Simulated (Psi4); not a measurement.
# CH4NO (SMILES CN[O]) at U-r2SCAN/aug-cc-pVDZ

Aim: the vertical doublet–quartet gap of CH4NO at U-r2SCAN/aug-cc-pVDZ, from 2 runs. 

Program for the calculation: Psi4 1.11.

1 further run of the same task is left out (set aside as unsound or not needed).

### 1 Starting point

CH4NO has 7 atoms, charge 0, and is taken as a doublet. SMILES: `CN[O]`. Geometry: relaxed at GFN2-xTB.

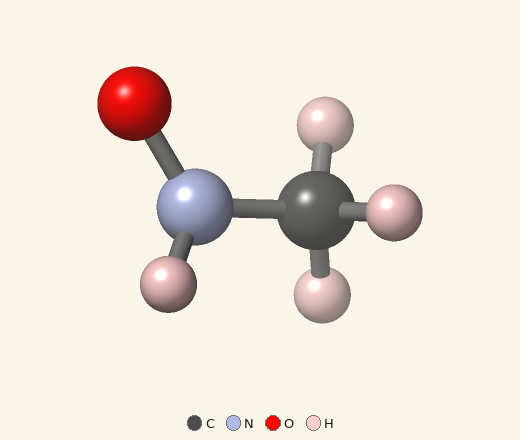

Viewed from a chosen angle; carbon dark grey, nitrogen light blue, oxygen red, hydrogen pink.

### 2 Energy and forces at U-r2SCAN/aug-cc-pVDZ

Input file input.in:

```
memory 1.6 GB

molecule system {
  0 2
  C
  N 1 1.432861
  O 2 1.274266 1 122.33132
  H 1 1.096042 2 111.41292 3 97.35046
  H 1 1.088566 4 108.8102 2 119.23538
  H 1 1.091097 5 110.07167 4 -118.94079
  H 2 1.019794 3 117.60765 1 163.09491
  symmetry c1
  no_reorient
  no_com
}

set {
  basis aug-cc-pVDZ
  reference uks
  puream true
  e_convergence 1e-09
  d_convergence 1e-08
  scf_type pk
  dft_radial_points 99
  dft_spherical_points 590
  maxiter 200
}

E, wfn = gradient('r2scan', return_wfn=True)
oeprop(wfn, 'LOWDIN_CHARGES', 'MAYER_INDICES', 'QUADRUPOLE', title='R2SCAN')
```

Launch:

```sh
psi4 -i input.in -o input.out -n 1
```

input.out:

```text
[...]
  Running in c1 symmetry.
[...]
  Nuclear repulsion =   76.794420630842950
[...]
  Multiplicity = 2
[...]
  Nalpha       = 13
  Nbeta        = 12
[...]
    Number of basis functions: 105
[...]
   @UKS iter   1:  -170.07256626655322   -2.20945e-01   6.90067e-03 ADIIS/DIIS
[...]
   @UKS iter  13:  -170.33883289579035   -3.89377e-12   6.31928e-09 DIIS
[...]
   @S^2 Observed:                7.552180502E-01
[...]
  @UKS Final Energy:  -170.33883289579035
   => Energetics <=
    Nuclear Repulsion Energy =             76.7944206308429500
    One-Electron Energy =                -383.3049067803449361
    Two-Electron Energy =                 158.4496681594843608
    DFT Exchange-Correlation Energy =     -22.2780149057727392
    Empirical Dispersion Energy =           0.0000000000000000
    VV10 Nonlocal Energy =                  0.0000000000000000
    Total Energy =                       -170.3388328957903468
[...]
  -Total Gradient:
     Atom            X                  Y                   Z
    ------   -----------------  -----------------  -----------------
       1        0.001210761050     0.001573463736     0.006849338568
       2       -0.002062210612    -0.001841097596    -0.008342066030
       3        0.001022360909     0.003575115465    -0.000923227369
       4        0.004951618365    -0.000191553157     0.002238933753
       5       -0.002456877759     0.003757891722     0.000632500276
       6       -0.003262524404    -0.004195445979     0.002572145105
       7        0.000580851534    -0.002648890878    -0.002999294782
[...]
 Multipole Moments:
 ------------------------------------------------------------------------------------
     Multipole            Electronic (a.u.)      Nuclear  (a.u.)        Total (a.u.)
 ------------------------------------------------------------------------------------
 L = 1.  Multiply by 2.5417464519 to convert [e a0] to [Debye]
 Dipole X            :          0.0934473           -0.2186927           -0.1252454
 Dipole Y            :         -1.1103289            2.1242303            1.0139014
 Dipole Z            :          2.8974645           -3.6993371           -0.8018726
 Magnitude           :                                                    1.2987233
 L = 2.  Multiply by 1.3450342976 to convert [e a0^2] to [Debye ang]
 Quadrupole XX       :        -19.6799920            5.8507595          -13.8292325
 Quadrupole XY       :          0.7693240           -1.0966437           -0.3273197
[...]
```

Run time: 63 s. Hardware: 1 thread of Intel Xeon 6975P-C (Granite Rapids), shared host; peak memory 0.69 GiB.

### 3 The quartet at the same level

Input file job.py:

```python
import psi4

psi4.set_memory(1600000000)
psi4.set_num_threads(1)
psi4.core.set_output_file('psi4.out', False)

molecule = psi4.geometry("""
0 4
C      0.325120     0.313760    -0.429440
N     -0.331860    -0.473290     0.571570
O     -1.506630    -0.939540     0.409460
H      0.223300     1.385940    -0.226040
H     -0.134590     0.093780    -1.391340
H      1.386710     0.063100    -0.455700
H      0.037950    -0.443760     1.521490
units angstrom
symmetry c1
no_reorient
no_com
""")

psi4.set_options({
    'reference': 'uks',
    'puream': True,
    'e_convergence': 1e-09,
    'd_convergence': 1e-08,
    'scf_type': 'pk',
    'dft_radial_points': 99,
    'dft_spherical_points': 590,
    'maxiter': 200,
})

result = psi4.gradient('r2scan/aug-cc-pVDZ')
print('gradient / Eh bohr^-1')
print(result.np.round(6))
```

Launch:

```sh
python job.py
```

psi4.out (excerpt; [...] marks lines left out):

```text
[...]
  Running in c1 symmetry.
[...]
  Nuclear repulsion =   76.794418465859195
[...]
  Multiplicity = 4
[...]
  Nalpha       = 14
  Nbeta        = 11
[...]
    Number of basis functions: 105
[...]
   @UKS iter   1:  -169.63121272613554    2.20408e-01   8.83886e-03 DIIS/ADIIS
[...]
   @UKS iter  15:  -170.11333978534643   -3.92220e-12   5.00918e-09 DIIS
[...]
   @S^2 Observed:                3.758320140E+00
[...]
  @UKS Final Energy:  -170.11333978534643
   => Energetics <=
    Nuclear Repulsion Energy =             76.7944184658591951
    One-Electron Energy =                -380.2219455245684685
    Two-Electron Energy =                 155.4217195706221446
    DFT Exchange-Correlation Energy =     -22.1075322972592581
    Empirical Dispersion Energy =           0.0000000000000000
    VV10 Nonlocal Energy =                  0.0000000000000000
    Total Energy =                       -170.1133397853464260
[...]
 Multipole Moments:
 ------------------------------------------------------------------------------------
     Multipole            Electronic (a.u.)      Nuclear  (a.u.)        Total (a.u.)
 ------------------------------------------------------------------------------------
 L = 1.  Multiply by 2.5417464519 to convert [e a0] to [Debye]
 Dipole X            :         19.8986764          -20.6206348           -0.7219584
 Dipole Y            :         14.9879824          -14.8300604            0.1579220
 Dipole Z            :        -10.1452324            7.8394154           -2.3058169
 Magnitude           :                                                    2.4213540
[...]
  -Total Gradient:
     Atom            X                  Y                   Z
    ------   -----------------  -----------------  -----------------
       1        0.001252401579    -0.011379538349     0.035269407113
       2        0.013113262536     0.005995795863     0.040255806617
       3        0.005555511266    -0.000188136355     0.002207575286
       4        0.003195112779    -0.003739337331    -0.008591538839
       5        0.001311119420     0.001394118112     0.004718774612
       6       -0.004880133414     0.005964430851    -0.007575535453
       7       -0.019461372663     0.001983487499    -0.066278806842
[...]
```

On the terminal:

```text
gradient / Eh bohr^-1
[[ 0.001252 -0.01138   0.035269]
 [ 0.013113  0.005996  0.040256]
 [ 0.005556 -0.000188  0.002208]
 [ 0.003195 -0.003739 -0.008592]
 [ 0.001311  0.001394  0.004719]
 [-0.00488   0.005964 -0.007576]
 [-0.019461  0.001983 -0.066279]]
```

It took 71 s on 1 thread of Intel Xeon 6975P-C (Granite Rapids), shared host; peak memory 0.68 GiB.

### 4 Outcome

Level: U-r2SCAN/aug-cc-pVDZ.

| quantity | value |
| --- | --- |
| doublet: total energy | -170.33883 Eh |
| doublet: dipole moment | 3.30 D |
| doublet: HOMO energy (highest over α and β) | -4.75 eV |
| doublet: LUMO energy (lowest over α and β) | -2.33 eV |
| doublet: ⟨S²⟩ | 0.755 |
| doublet: largest force on an atom | 0.452 eV/Å |
| quartet: total energy | -170.11334 Eh |
| quartet: dipole moment | 6.15 D |
| quartet: HOMO energy (highest over α and β) | -1.83 eV |
| quartet: ⟨S²⟩ | 3.758 |
| quartet: largest force on an atom | 3.554 eV/Å |
| vertical energy of the quartet above the doublet | 6.136 eV |

In words: At this shape the quartet lies 6.14 eV (141 kcal/mol) above the doublet. The largest force (doublet) is 0.45 eV/Å: the shape isn't a stationary point for this species at this level.
